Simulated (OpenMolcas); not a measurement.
**C$_{4}$H$_{14}$AuClP$_{2}$: single-point calculation (part 1 of 3)**

The run: single-point calculation of C$_{4}$H$_{14}$AuClP$_{2}$. Method and program: MP2/def2-SVP, RHF (OpenMolcas 26.06).

The geometry comes from this level: GFN2-xTB.

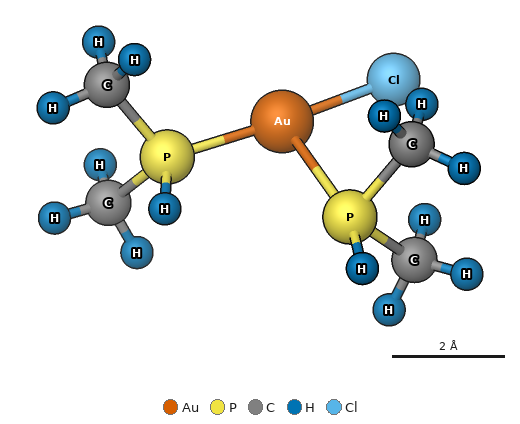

Fig. 1: The input geometry (ball-and-stick view, seen at a tilt). Sticks mark near contacts. Bond lengths as drawn: Au–Cl 2.28 Å, Au–P 2.25 to 2.85 Å, C–H 1.09 Å, C–P 1.82 to 1.83 Å and H–P 1.38 to 1.41 Å.

Input:
```
* C4H14AuClP2 MP2
>>> EXPORT MOLCAS_PRINT=2

&GATEWAY
  BASLIB=$CurrDir
  COORD
  22
  angstrom
  Au       0.124600       0.013160      -1.372840
  P        1.851530       0.004650       0.076960
  C        2.970500      -1.430900       0.021010
  C        2.987360       1.427330       0.025970
  H        1.513970       0.004020       1.418780
  H        2.389690      -2.335410       0.198900
  H        3.760780      -1.342710       0.766880
  H        3.408150      -1.487360      -0.976700
  H        3.424690       1.483060      -0.971820
  H        2.417330       2.337690       0.208350
  H        3.777120       1.326550       0.770800
  P       -1.753940      -0.000710       0.776820
  C       -2.744280       1.392620       0.111020
  C       -2.732980      -1.395480       0.097210
  H       -2.350200      -0.009460       2.049630
  H       -2.372380       2.333040       0.515380
  H       -3.795700       1.266420       0.366370
  H       -2.625450       1.392860      -0.972340
  H       -2.614420      -1.383670      -0.986130
  H       -2.353280      -2.336870       0.491980
  H       -3.785330      -1.280530       0.353930
  Cl      -1.497770       0.021710      -2.970140
  BASIS=def2-SVP
  GROUP=NoSym
  RICD

&SEWARD

&SCF
  THRESHOLDS=1e-10 1e-07 1e-07 1e-05
  PRORBITALS=1 1

&MBPT2
  FROZEN=19
```

Run on 1 thread of Intel Xeon (Sapphire Rapids), 128 GiB of memory available, shared host.

Launched with:
```bash
export MOLCAS_MEM=2480
pymolcas mol.inp > mol.log
```

The program's output:
```
--- Start Module: gateway ---

                                              &GATEWAY

                       available to each process: 2.5 GB of memory, 1 thread

 Basis Set     1 Label: AU.DEF2-SVP
 Basis set is read from library:.
 basistype.tbl is not found

 Basis Set     2 Label: P.DEF2-SVP
 Basis set is read from library:.
 basistype.tbl is not found

 Basis Set     3 Label: C.DEF2-SVP
 Basis set is read from library:.
 basistype.tbl is not found

 Basis Set     4 Label: H.DEF2-SVP
 Basis set is read from library:.
 basistype.tbl is not found

 Basis Set     5 Label: P.DEF2-SVP
 Basis set is read from library:.
 basistype.tbl is not found

 Basis Set     6 Label: C.DEF2-SVP
 Basis set is read from library:.
 basistype.tbl is not found

 Basis Set     7 Label: H.DEF2-SVP
 Basis set is read from library:.
 basistype.tbl is not found

 Basis Set     8 Label: CL.DEF2-SVP
 Basis set is read from library:.
 basistype.tbl is not found

++    Symmetry information:
      ---------------------

                    Character Table for C1

                             E
                    a        1  x, y, xy, Rz, z, xz, Ry, yz, Rx, I
--

++    Basis set information:
      ----------------------

      Basis set label: AU.DEF2-SVP....ECP.....

      Electronic valence basis set:
      ------------------
      Associated Effective Charge  19.000000 au
      Associated Actual Charge     79.000000 au
      Nuclear Model: Point charge

      Shell  nPrim  nBasis  Cartesian Spherical Contaminant
         s       7       6        X
         p       6       3        X
         d       5       2                 X
         f       1       1                 X

      Pseudo Potential specification:
      =======================================

      Number of Core Electrons:  60

      Potential  nTerms
           H       2
         s-H       4
         p-H       4
         d-H       4

      Effective Core Potential specification:
      =======================================

      Basis set label: P.DEF2-SVP.........

      Electronic valence basis set:
      ------------------
      Associated Effective Charge  15.000000 au
      Associated Actual Charge     15.000000 au
      Nuclear Model: Point charge

      Shell  nPrim  nBasis  Cartesian Spherical Contaminant
         s      10       4        X
         p       7       3        X
         d       1       1                 X

      Basis set label: C.DEF2-SVP.........

      Electronic valence basis set:
      ------------------
      Associated Effective Charge   6.000000 au
      Associated Actual Charge      6.000000 au
      Nuclear Model: Point charge

      Shell  nPrim  nBasis  Cartesian Spherical Contaminant
         s       7       3        X
         p       4       2        X
         d       1       1                 X

      Basis set label: H.DEF2-SVP.........

      Electronic valence basis set:
      ------------------
      Associated Effective Charge   1.000000 au
      Associated Actual Charge      1.000000 au
      Nuclear Model: Point charge

      Shell  nPrim  nBasis  Cartesian Spherical Contaminant
         s       4       2        X
         p       1       1        X

      Basis set label: P.DEF2-SVP.........

      Electronic valence basis set:
      ------------------
      Associated Effective Charge  15.000000 au
      Associated Actual Charge     15.000000 au
      Nuclear Model: Point charge

      Shell  nPrim  nBasis  Cartesian Spherical Contaminant
         s      10       4        X
         p       7       3        X
         d       1       1                 X

      Basis set label: C.DEF2-SVP.........

      Electronic valence basis set:
      ------------------
      Associated Effective Charge   6.000000 au
      Associated Actual Charge      6.000000 au
      Nuclear Model: Point charge

      Shell  nPrim  nBasis  Cartesian Spherical Contaminant
         s       7       3        X
         p       4       2        X
         d       1       1                 X

      Basis set label: H.DEF2-SVP.........

      Electronic valence basis set:
      ------------------
      Associated Effective Charge   1.000000 au
      Associated Actual Charge      1.000000 au
      Nuclear Model: Point charge

      Shell  nPrim  nBasis  Cartesian Spherical Contaminant
         s       4       2        X
         p       1       1        X

      Basis set label: CL.DEF2-SVP.........

      Electronic valence basis set:
      ------------------
      Associated Effective Charge  17.000000 au
      Associated Actual Charge     17.000000 au
      Nuclear Model: Point charge

      Shell  nPrim  nBasis  Cartesian Spherical Contaminant
         s      10       4        X
         p       7       3        X
         d       1       1                 X
--

++    Molecular structure info:
      -------------------------

                    ************************************************
                    **** Cartesian Coordinates / bohr, angstrom ****
                    ************************************************

     Center  Label                x              y              z                     x              y              z
        1      AU1              0.235460       0.024869      -2.594292              0.124600       0.013160      -1.372840
        2      P2               3.498885       0.008787       0.145433              1.851530       0.004650       0.076960
        3      C3               5.613431      -2.704009       0.039703              2.970500      -1.430900       0.021010
        4      C4               5.645292       2.697263       0.049076              2.987360       1.427330       0.025970
        5      H5               2.860989       0.007597       2.681106              1.513970       0.004020       1.418780
        6      H6               4.515860      -4.413285       0.375867              2.389690      -2.335410       0.198900
        7      H7               7.106844      -2.537354       1.449193              3.760780      -1.342710       0.766880
        8      H8               6.440470      -2.810703      -1.845696              3.408150      -1.487360      -0.976700
        9      H9               6.471726       2.802577      -1.836474              3.424690       1.483060      -0.971820
       10      H10              4.568092       4.417594       0.393724              2.417330       2.337690       0.208350
       11      H11              7.137722       2.506816       1.456601              3.777120       1.326550       0.770800
       12      P12             -3.314466      -0.001342       1.467977             -1.753940      -0.000710       0.776820
       13      C13             -5.185938       2.631670       0.209797             -2.744280       1.392620       0.111020
       14      C14             -5.164584      -2.637075       0.183700             -2.732980      -1.395480       0.097210
       15      H15             -4.441234      -0.017877       3.873239             -2.350200      -0.009460       2.049630
       16      H16             -4.483148       4.408807       0.973927             -2.372380       2.333040       0.515380
       17      H17             -7.172833       2.393187       0.692339             -3.795700       1.266420       0.366370
       18      H18             -4.961381       2.632124      -1.837456             -2.625450       1.392860      -0.972340
       19      H19             -4.940538      -2.614757      -1.863516             -2.614420      -1.383670      -0.986130
       20      H20             -4.447055      -4.416044       0.929707             -2.353280      -2.336870       0.491980
       21      H21             -7.153237      -2.419851       0.668831             -3.785330      -1.280530       0.353930
       22      CL22            -2.830375       0.041026      -5.612751             -1.497770       0.021710      -2.970140

                    *************************************************
                    **** InterNuclear Distances / bohr, angstrom ****
                    *************************************************

     Atom centers         bohr        angstrom
   16 H16      13 C13     2.058159        1.089131
   20 H20      14 C14
   21 H21      14 C14     2.058465        1.089293
   17 H17      13 C13     2.058513        1.089318
   10 H10       4 C4      2.058806        1.089473
    6 H6        3 C3      2.058955        1.089552
   18 H18      13 C13     2.059532        1.089858
   19 H19      14 C14     2.059560        1.089872
    7 H7        3 C3      2.060271        1.090249
   11 H11       4 C4
    9 H9        4 C4      2.061403        1.090847
    8 H8        3 C3      2.061578        1.090940
    5 H5        2 P2      2.614679        1.383629
   15 H15      12 P12     2.656156        1.405577
   10 H10       9 H9      3.347519        1.771431
    8 H8        6 H6      3.347795        1.771577
   18 H18      16 H16     3.359938        1.778003
   20 H20      19 H19     3.360098        1.778087
   21 H21      19 H19     3.368502        1.782534
   18 H18      17 H17     3.368601        1.782587
    8 H8        7 H7      3.372694        1.784753
   11 H11       9 H9      3.372739        1.784776
   21 H21      20 H20     3.372872        1.784847
   17 H17      16 H16     3.372895        1.784859
   11 H11      10 H10     3.373986        1.785436
    7 H7        6 H6      3.374070        1.785481
    3 C3        2 P2      3.441185        1.820996
    4 C4        2 P2      3.441548        1.821189
   13 C13      12 P12     3.466724        1.834511
   14 C14      12 P12     3.466899        1.834604
    2 P2        1 AU1     4.261020        2.254835
   22 CL22      1 AU1     4.302407        2.276736
    8 H8        2 P2      4.535090        2.399866
    9 H9        2 P2      4.535527        2.400097
   19 H19      12 P12     4.535735        2.400208
   18 H18      12 P12     4.535787        2.400235
    6 H6        2 P2      4.543354        2.404239
   10 H10       2 P2      4.543394        2.404261
   15 H15      13 C13     4.582084        2.424734
   15 H15      14 C14     4.582154        2.424771
   16 H16      12 P12     4.589043        2.428417
   20 H20      12 P12     4.589345        2.428577
    7 H7        2 P2      4.604346        2.436515
   11 H11       2 P2      4.604395        2.436541
   17 H17      12 P12     4.606775        2.437801
   21 H21      12 P12     4.606949        2.437893
    5 H5        3 C3      4.680358        2.476739
    5 H5        4 C4      4.681264        2.477218
   21 H21      17 H17     4.813135        2.547001
   21 H21      15 H15     4.836597        2.559417
   17 H17      15 H15     4.836630        2.559434
   11 H11       7 H7      5.044270        2.669313
   22 CL22     18 H18     5.050528        2.672624
   22 CL22     19 H19     5.055961        2.675499
    7 H7        5 H5      5.101144        2.699409
   11 H11       5 H5      5.102545        2.700150
   19 H19      18 H18     5.246987        2.776586
   10 H10       5 H5      5.253036        2.779787
    6 H6        5 H5      5.253277        2.779915
   14 C14      13 C13     5.268853        2.788157
   16 H16      15 H15     5.291814        2.800307
   20 H20      15 H15     5.292286        2.800557
   12 P12       1 AU1     5.394876        2.854846
    4 C4        3 C3      5.401374        2.858284
   17 H17      14 C14     5.440158        2.878807
   21 H21      13 C13     5.440482        2.878979
   11 H11       3 C3      5.611039        2.969234
    7 H7        4 C4      5.612279        2.969890
    9 H9        8 H8      5.613375        2.970470
   19 H19      13 C13     5.646579        2.988041
   18 H18      14 C14     5.647196        2.988367
--

            Nuclear Potential Energy            798.12170054 au

--- Stop Module: gateway /rc=_RC_ALL_IS_WELL_ ---

--- Start Module: seward ---

                                              &SEWARD

                       available to each process: 2.5 GB of memory, 1 thread

               SEWARD will generate:
                  Multipole Moment integrals up to order  2
                  Kinetic Energy integrals
                  Nuclear Attraction integrals (point charge)
                  One-Electron Hamiltonian integrals modified with ECP contributions
                  Velocity integrals
                  Pseudo Potential integrals
                  Orbital angular momentum around ( -0.0968   0.0179  -1.8128 )
                  Velocity quadrupole around ( -0.0968   0.0179  -1.8128 )
                  RI decomposed two-electron repulsion integrals stored Cholesky style
                   - acCD auxiliary basis
                   - CD Threshold:   1.00E-04

                   Integrals are discarded if absolute value <: 1.00E-14
                   Integral cutoff threshold is set to       <: 1.00E-16

            Nuclear Potential Energy            798.12170054 au

      Basis set specifications :
      Symmetry species         a
      Basis functions          212

--- Stop Module: seward /rc=_RC_ALL_IS_WELL_ ---
--- Module seward spent 8 seconds ---

--- Start Module: scf ---

                                                &SCF

                       available to each process: 2.5 GB of memory, 1 thread

++    Input section:
      --------------

      Header of the integral files:

      Cartesian coordinates in angstrom:
      -----------------------------------------------------
      No.  Label        X            Y            Z
      -----------------------------------------------------
       1   AU1        0.12460000   0.01316000  -1.37284000
       2   P2         1.85153000   0.00465000   0.07696000
       3   C3         2.97050000  -1.43090000   0.02101000
       4   C4         2.98736000   1.42733000   0.02597000
       5   H5         1.51397000   0.00402000   1.41878000
       6   H6         2.38969000  -2.33541000   0.19890000
       7   H7         3.76078000  -1.34271000   0.76688000
       8   H8         3.40815000  -1.48736000  -0.97670000
       9   H9         3.42469000   1.48306000  -0.97182000
      10   H10        2.41733000   2.33769000   0.20835000
      11   H11        3.77712000   1.32655000   0.77080000
      12   P12       -1.75394000  -0.00071000   0.77682000
      13   C13       -2.74428000   1.39262000   0.11102000
      14   C14       -2.73298000  -1.39548000   0.09721000
      15   H15       -2.35020000  -0.00946000   2.04963000
      16   H16       -2.37238000   2.33304000   0.51538000
      17   H17       -3.79570000   1.26642000   0.36637000
      18   H18       -2.62545000   1.39286000  -0.97234000
      19   H19       -2.61442000  -1.38367000  -0.98613000
      20   H20       -2.35328000  -2.33687000   0.49198000
      21   H21       -3.78533000  -1.28053000   0.35393000
      22   CL22      -1.49777000   0.02171000  -2.97014000
      -----------------------------------------------------
      Nuclear repulsion energy =  798.12170054
--

++    Orbital specifications:
      -----------------------

      Symmetry species               1
                                     a
      Frozen orbitals                0
      Occupied orbitals             52
      Secondary orbitals           160
      Deleted orbitals               0
      Total number of orbitals     212
      Number of basis functions    212
--

      Molecular charge                           0.000

++    Optimization specifications:
      ----------------------------

      SCF Algorithm: LK-RI/DF
      LK screening threshold:                     4.50E-02
      Local-Exchange (LK) algorithm.
       - the density matrix is decomposed
      The actual AO density is used
      Number of density matrices in core                 5
      Maximum number of NDDO SCF iterations            400
      Maximum number of HF SCF iterations              400
      Threshold for SCF energy change             1.00E-10
      Threshold for density matrix                1.00E-07
      Threshold for Fock matrix                   1.00E-07
      Threshold for linear dependence             1.00E-09
      Threshold at which DIIS is turned on        1.50E-01
      Maximum depth in the DIIS procedure                5
      Maximum depth in the BFGS Hessian update          30
      Threshold at which QNR/C2DIIS is turned on  7.50E-02
      Threshold for Norm(delta) (QNR/C2DIIS)      1.00E-05
      All orbitals punched on: SCFORB
--

      Input vectors read from INPORB
      Orbital file label: *Guess orbitals

++ Convergence information
                                   SCF        iterations: Energy and convergence statistics

Iter     Tot. SCF        One-elec.       Two-elec.     Energy      Max Dij or  Max Fij      DNorm      TNorm      AccCon     Time
         Energy          Energy          Energy        Change      Delta Norm                                                in Sec.

 The total and one-electron energies are shifted by a value of      1000. a.u.
```

Cost: the OpenMolcas run behind this (22 atoms in its input) took 79 s (wall time) on one thread of Intel Xeon Platinum 8488C (Sapphire Rapids). The machine was shared with other jobs, which can slow a run.
